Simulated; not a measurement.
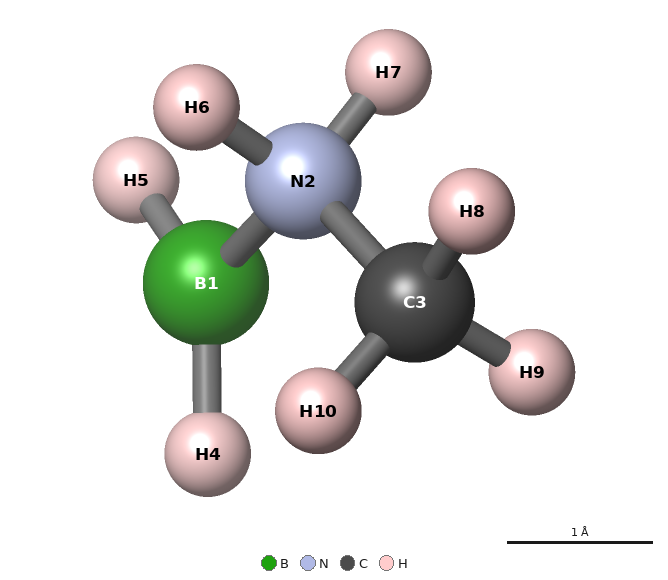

Orthographic view with a scale bar. The species has charge +1 and is a spin singlet. The computed structure is the end point of a PBE0-D4/def2-TZVP optimisation. No frequency run is at hand to confirm it as a minimum.

Give an XYZ file in the frame of the picture: x to the right, y up, z towards the viewer, origin at the mean of the atomic positions.

```xyz
10
CH7BN
B   -0.77  -0.18  -1.21
N   -0.10   0.53  -0.03
C    0.67  -0.31   0.93
H   -0.76  -1.36  -1.21
H   -1.26   0.54  -2.02
H   -0.84   1.04   0.47
H    0.49   1.28  -0.40
H    1.07   0.32   1.73
H    1.49  -0.80   0.40
H    0.01  -1.06   1.35
```

Cost: the PBE0-D4/def2-TZVP run behind this (10 atoms in its input) took 9.5 s of wall time on 2 threads of Arm Neoverse V2. The host was shared with other jobs. The program was a development build.
